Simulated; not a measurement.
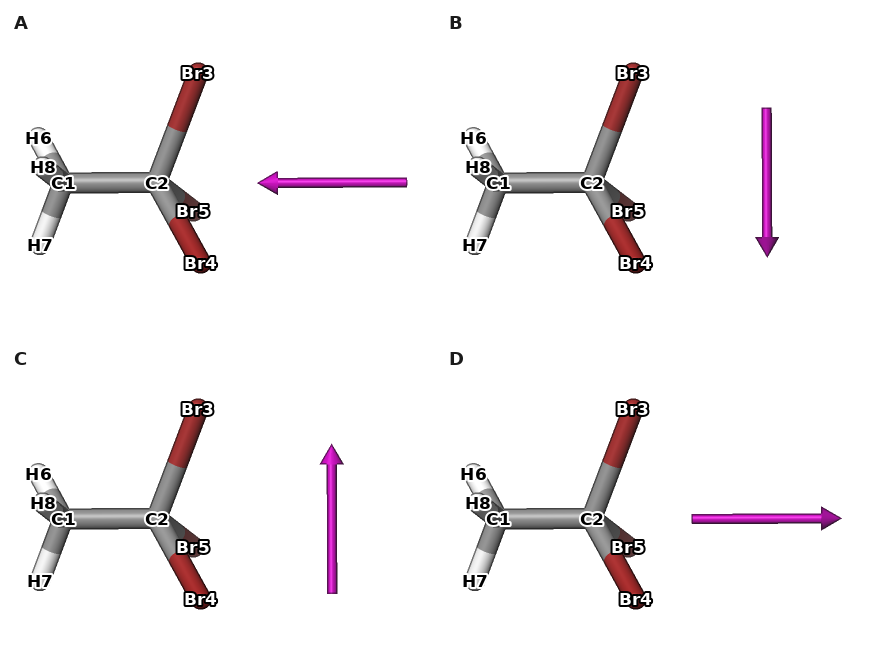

The same molecule four times, each with an arrow. The computed structure is the end point of a PBE0-D4/def2-TZVP optimisation. Method: RKS PBE0-D4/def2-TZVP.

**Which arrow points along the dipole moment, from the negative to the positive end?**

A. The dipole moment is 1.66 D; it points from the side of Br3, Br4, Br5 to the side of H6, H7, H8 (the outermost atoms at the two ends).

Time and hardware: the PBE0-D4/def2-TZVP relaxation behind this needed 27 s (wall time) on one NVIDIA H100 GPU, with 2 threads of AMD EPYC 7R13. Shared host and GPU; development build.
